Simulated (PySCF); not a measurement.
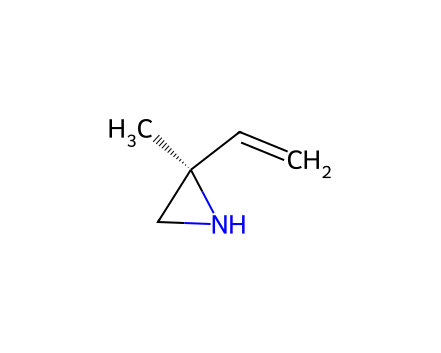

(Drawn from a calculation with PySCF.)

Skeletal drawing of a molecule.

Give its SMILES.

Answer. C=C[C@]1(C)CN1

Give the formula, hydrogens included.

Answer. C5H9N.

An optimisation with PBE0-D3(BJ)/def2-SVP gave a structure of which point group?

Answer. C1.

The PBE0-D3(BJ)/def2-SVP geometry optimisation behind this (15 atoms in its input) took 63 s of wall time on one thread (processor not recorded).
